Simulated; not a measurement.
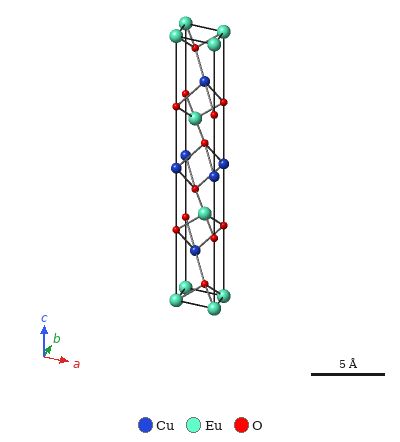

Fig. 1: The structure as given in the input (ball-and-stick view of the cell 3 times as large as that of the calculation, set on its symmetry axes, seen slightly off an axis). An atom can appear more than once, as a periodic image.

## Single-point calculation of EuCuO₂ (part 1 of 2)

The run: single-point calculation of EuCuO₂ (R-3m, 4 atoms in the cell). Method and program: DFT LDA+U, scalar-relativistic, plane waves, PAW, Ueff = 6 eV on Eu f, spin-polarised.

It belongs to a series of runs on one base structure; here: coarse mesh, to find the state of the open shells.

Output:
```
basis.fft_grid_basis auto: the FFT boxes are laid along the combinations [[1, 0, -1], [0, 1, -1], [0, 0, 1]] of the cell's own vectors, 3.457, 3.457 and 6.584 Å long. The dense box has 24×24×45 points. Along the cell's own vectors, as sized, it would have 45×45×45, 3.52 times as many. Of the 12 symmetry operations that the crystal satisfies within crystal.symmetry.tolerance (time reversal apart; of a slab, those that keep its plane) the dense box along the cell's own vectors carries 12, and the one as laid loses 8 of those. basis.fft_grid_basis: typed keeps the cell's own vectors: state it where this run's energies or levels are differenced outside the engine with another run's, or held beside a run that keeps those vectors.
Cu: projections on atomic orbitals take those of the free atom [Ne] 3s2 3p6 3d10 4s1, of charge +0.00 (hamiltonian.pseudopotentials.projection_atoms); the dataset's partial waves leave at most 2.0e-6 of an orbital's norm unspanned inside its sphere
Eu: projections on atomic orbitals take those of the free atom [Kr 4d10] 4f7 5s2 5p6 5d0 6s2, of charge +0.00 (hamiltonian.pseudopotentials.projection_atoms); the dataset's partial waves leave at most 1.0e-3 of an orbital's norm unspanned inside its sphere
O: projections on atomic orbitals take those of the free atom [He] 2s2 2p4, of charge +0.00 (hamiltonian.pseudopotentials.projection_atoms); the dataset's partial waves leave at most 1.9e-8 of an orbital's norm unspanned inside its sphere
Engine: dft, aarch64-unknown-linux-gnu
Pseudopotentials: kind: paw
Pseudopotential: Cu, paw, valence charge 19, recommended cutoff 420 eV (normal), Cu.paw
Pseudopotential: Eu, paw, valence charge 17, recommended cutoff 420 eV (normal), Eu.paw
Pseudopotential: O, paw, valence charge 6, recommended cutoff 420 eV (normal), O.paw
Functional definition: SPW92
  exchange = slater_x
  correlation = pw_c
Crystal: 4 atoms, lattice volume = 64.932 Å³
Basis set: ecut = 420 eV, 1245 PW (Γ), FFT grids on a1−a3, a2−a3, a3
Bands: 36, of which v1, the nominal top of the filled ones, is band 24 counted from 1 (23 counted from 0)
Symmetry: 12 space group operations
Space group: R-3m (ITA 166), of the structure as read, at distance tolerance 4.0e-5 Å
Magnetic group: BNS 166.97 (UNI 1327), of the structure as read, at distance tolerance 4.0e-5 Å
k-points: 19 of 125
Non-local potential: Cu, projectors of the file, l = 0: 3, l = 1: 2, l = 2: 3, l = 3: 1
Non-local potential: Eu, projectors of the file, l = 0: 3, l = 1: 2, l = 2: 2, l = 3: 3
Non-local potential: O, projectors of the file, l = 0: 2, l = 1: 2, l = 2: 1
PAW form: soft (Blöchl's): semilocal exchange-correlation on the pseudo side does not see the compensation charge
PAW frozen core: Cu, regenerated for the run's functional, and the local potential with it (the file was generated under x = pbe(κ = 0.804, μ = 0.2195149727645171), c = pbe(β = 0.06672455060314922))
PAW frozen core: Eu, regenerated for the run's functional, and the local potential with it (the file was generated under x = pbe(κ = 0.804, μ = 0.2195149727645171), c = pbe(β = 0.06672455060314922))
PAW frozen core: O, regenerated for the run's functional, and the local potential with it (the file was generated under x = pbe(κ = 0.804, μ = 0.2195149727645171), c = pbe(β = 0.06672455060314922))
PAW one-centre angular grid: Cu, 590 points (default); XC on 64 Gauss nodes
PAW one-centre angular grid: Eu, 590 points (default); XC on 64 Gauss nodes
PAW one-centre angular grid: O, 110 points (default); XC on 64 Gauss nodes
Initial density: superposition of atomic densities (chi_scale 0.1, normalization cell, long waves kept whole (reshape's long-wave potential 1.19 eV rms))
Initial wavefunctions: pseudopotential atomic-orbital guess
Functional: x = slater, c = lda
SCF iter   1: F=—  HF=-16235.545984 eV  |F-HF|=—  |Δ(HF+E_count)|=         —  Δρ=7.74e-2 (↑7.74e-2 ↓6.95e-2)  dr2=1.58e1  dr2_m=1.36e-1  M=6.000 μB ∫|m|=6.045 μB  β_m=0.30  ethr=3.10e-3  ⟨swp⟩=4.2  Hψ=4963  notcnv=0  defer=7
preconditioner: auto → Kerker (q_TF=auto, 2.594 Å⁻¹)  [metal: Δε(μ)=0.011 eV  Ē_g=13.665 eV  σ=0.050 eV  W_gap=0.13  n_scr=22 (ndim 8)  ℏωp=28.4 eV  f_vac=0.000  D(μ)=3.72/eV (n_scr^D=36)]
spin=Collinear: Kerker preconditioning applied to the charge; magnetization (m = ρ↑ − ρ↓) channel mixes plain (no charge-response kernel on spin).
SCF iter   2: F=—  HF=-16233.022737 eV  |F-HF|=—  |Δ(HF+E_count)|=    2.52e0  Δρ=3.82e-2 (↑3.82e-2 ↓3.30e-2)  dr2=6.97e0  dr2_m=4.71e-2  M=6.000 μB ∫|m|=6.058 μB  β_m=0.41  ethr=3.10e-3  ⟨swp⟩=2.7  Hψ=3184  notcnv=0
SCF iter   3: F=—  HF=-16231.727695 eV  |F-HF|=—  |Δ(HF+E_count)|=    1.30e0  Δρ=1.84e-2 (↑1.84e-2 ↓1.74e-2)  dr2=3.00e0  dr2_m=5.88e-3  M=6.000 μB ∫|m|=6.080 μB  β_m=0.51  ethr=3.10e-3  ⟨swp⟩=3.5  Hψ=2874  notcnv=0
SCF iter   4: F=—  HF=-16231.062618 eV  |F-HF|=—  |Δ(HF+E_count)|=   6.65e-1  Δρ=1.34e-2 (↑1.33e-2 ↓1.34e-2)  dr2=6.98e-1  dr2_m=6.91e-4  M=6.001 μB ∫|m|=6.110 μB  β_m=0.76  ethr=3.10e-3  ⟨swp⟩=3.1  Hψ=2473  notcnv=0  defer=1
SCF iter   5: F=—  HF=-16231.036151 eV  |F-HF|=—  |Δ(HF+E_count)|=   2.65e-2  Δρ=1.01e-2 (↑1.01e-2 ↓9.04e-3)  dr2=3.56e-1  dr2_m=1.31e-3  M=6.000 μB ∫|m|=6.120 μB  β_m=0.66  ethr=1.45e-3  ⟨swp⟩=3.0  Hψ=2476  notcnv=0
SCF iter   6: F=—  HF=-16230.952717 eV  |F-HF|=—  |Δ(HF+E_count)|=   8.34e-2  Δρ=3.31e-3 (↑3.27e-3 ↓3.31e-3)  dr2=4.13e-2  dr2_m=1.37e-5  M=6.002 μB ∫|m|=6.132 μB  β_m=0.83  ethr=7.42e-4  ⟨swp⟩=3.5  Hψ=2586  notcnv=0
SCF iter   7: F=—  HF=-16230.971066 eV  |F-HF|=—  |Δ(HF+E_count)|=   1.83e-2  Δρ=3.18e-3 (↑3.18e-3 ↓2.28e-3)  dr2=2.09e-2  dr2_m=1.67e-4  M=6.002 μB ∫|m|=6.164 μB  β_m=0.74  ethr=8.61e-5  ⟨swp⟩=2.8  Hψ=2704  notcnv=0
SCF iter   8: F=—  HF=-16230.969559 eV  |F-HF|=—  |Δ(HF+E_count)|=   1.51e-3  Δρ=8.30e-4 (↑7.89e-4 ↓8.30e-4)  dr2=1.27e-3  dr2_m=7.32e-5  M=6.001 μB ∫|m|=6.168 μB  β_m=0.76  ethr=4.34e-5  ⟨swp⟩=2.0  Hψ=2209  notcnv=0
SCF iter   9: F=—  HF=-16230.974327 eV  |F-HF|=—  |Δ(HF+E_count)|=   4.77e-3  Δρ=1.28e-3 (↑1.28e-3 ↓3.21e-4)  dr2=1.22e-3  dr2_m=2.57e-4  M=6.002 μB ∫|m|=6.190 μB  β_m=0.76  ethr=2.64e-6  ⟨swp⟩=2.0  Hψ=2315  notcnv=0
SCF iter  10: F=—  HF=-16230.975799 eV  |F-HF|=—  |Δ(HF+E_count)|=   1.47e-3  Δρ=1.56e-3 (↑1.56e-3 ↓9.16e-4)  dr2=3.19e-3  dr2_m=1.40e-4  M=6.000 μB ∫|m|=6.194 μB  β_m=0.65  ethr=2.54e-6  ⟨swp⟩=2.2  Hψ=2553  notcnv=0
SCF iter  11: F=—  HF=-16230.975558 eV  |F-HF|=—  |Δ(HF+E_count)|=   2.41e-4  Δρ=6.44e-4 (↑6.44e-4 ↓3.12e-4)  dr2=5.04e-4  dr2_m=3.94e-5  M=6.001 μB ∫|m|=6.197 μB  β_m=0.80  ethr=2.54e-6  ⟨swp⟩=2.3  Hψ=2109  notcnv=0
SCF iter  12: F=—  HF=-16230.975795 eV  |F-HF|=—  |Δ(HF+E_count)|=   2.38e-4  Δρ=3.14e-4 (↑3.14e-4 ↓1.51e-4)  dr2=1.19e-4  dr2_m=7.48e-6  M=6.001 μB ∫|m|=6.196 μB  β_m=0.72  ethr=1.05e-6  ⟨swp⟩=1.0  Hψ=1368  notcnv=0
SCF iter  13: F=—  HF=-16229.838152 eV  |F-HF|=—  |Δ(HF+E_count)|=         —  Δρ=6.94e-2 (↑6.94e-2 ↓2.67e-3)  dr2=3.43e0  dr2_m=7.67e-1  M=5.992 μB ∫|m|=7.294 μB  β_m=0.72  ethr=2.48e-7  ⟨swp⟩=2.3  Hψ=1951  notcnv=0
Mixer restart at iter 13: flushing history
SCF iter  14: F=—  HF=-16230.985711 eV  |F-HF|=—  |Δ(HF+E_count)|=    1.15e0  Δρ=3.99e-2 (↑3.99e-2 ↓2.36e-2)  dr2=1.28e0  dr2_m=9.95e-2  M=6.000 μB ∫|m|=7.241 μB  β_m=0.63  ethr=2.48e-7  ⟨swp⟩=5.9  Hψ=6772  notcnv=0
SCF iter  15: F=—  HF=-16230.646294 eV  |F-HF|=—  |Δ(HF+E_count)|=   3.39e-1  Δρ=7.78e-2 (↑7.78e-2 ↓1.84e-2)  dr2=6.16e0  dr2_m=5.77e-1  M=5.984 μB ∫|m|=7.769 μB  β_m=0.50  ethr=2.48e-7  ⟨swp⟩=5.4  Hψ=5920  notcnv=0  recentre
SCF iter  16: F=—  HF=-16230.376955 eV  |F-HF|=—  |Δ(HF+E_count)|=   2.69e-1  Δρ=2.19e-2 (↑2.19e-2 ↓6.34e-3)  dr2=5.88e-1  dr2_m=5.10e-2  M=6.000 μB ∫|m|=7.630 μB  β_m=0.48  ethr=2.48e-7  ⟨swp⟩=5.1  Hψ=6067  notcnv=0
SCF iter  17: F=—  HF=-16230.173045 eV  |F-HF|=—  |Δ(HF+E_count)|=   2.04e-1  Δρ=1.87e-2 (↑1.87e-2 ↓5.30e-3)  dr2=1.74e-1  dr2_m=5.74e-2  M=6.000 μB ∫|m|=7.774 μB  β_m=0.75  ethr=2.48e-7  ⟨swp⟩=5.8  Hψ=6076  notcnv=1
SCF iter  18: F=—  HF=-16230.405544 eV  |F-HF|=—  |Δ(HF+E_count)|=   2.32e-1  Δρ=4.52e-3 (↑4.52e-3 ↓1.71e-3)  dr2=3.40e-2  dr2_m=2.78e-3  M=6.000 μB ∫|m|=7.577 μB  β_m=0.84  ethr=2.48e-7  ⟨swp⟩=5.0  Hψ=5742  notcnv=0
SCF iter  19: F=—  HF=-16230.438026 eV  |F-HF|=—  |Δ(HF+E_count)|=   3.25e-2  Δρ=4.86e-3 (↑4.86e-3 ↓1.89e-3)  dr2=1.20e-2  dr2_m=4.09e-3  M=6.000 μB ∫|m|=7.523 μB  β_m=0.64  ethr=2.48e-7  ⟨swp⟩=3.0  Hψ=3969  notcnv=0
SCF iter  20: F=—  HF=-16230.455870 eV  |F-HF|=—  |Δ(HF+E_count)|=   1.78e-2  Δρ=3.92e-3 (↑3.92e-3 ↓8.60e-4)  dr2=8.05e-3  dr2_m=2.63e-3  M=6.000 μB ∫|m|=7.488 μB  β_m=0.82  ethr=2.48e-7  ⟨swp⟩=3.0  Hψ=3691  notcnv=0
SCF iter  21: F=—  HF=-16230.473825 eV  |F-HF|=—  |Δ(HF+E_count)|=   1.80e-2  Δρ=4.55e-4 (↑4.55e-4 ↓2.94e-4)  dr2=1.93e-4  dr2_m=3.86e-5  M=6.000 μB ∫|m|=7.450 μB  β_m=0.80  ethr=2.48e-7  ⟨swp⟩=3.9  Hψ=4110  notcnv=0
SCF iter  22: F=—  HF=-16230.488782 eV  |F-HF|=—  |Δ(HF+E_count)|=   1.50e-2  Δρ=2.77e-3 (↑2.77e-3 ↓7.66e-5)  dr2=5.57e-3  dr2_m=1.15e-3  M=6.000 μB ∫|m|=7.409 μB  β_m=0.86  ethr=2.48e-7  ⟨swp⟩=2.0  Hψ=2568  notcnv=0  recentre
Initial density: handed on by an earlier stage of this run
```

Run time: the LDA+U single point behind this (4 atoms in its input) took 13 s of wall time on 4 threads of Arm Neoverse V1, with a peak memory of 0.44 GiB. Launch command: `dft run input.yaml --threads 4 --pin off --max-ram 9216MiB --backend cpu --events-out ev --progress --plain --runs-dir out`. The host was shared, and the program was a development build.
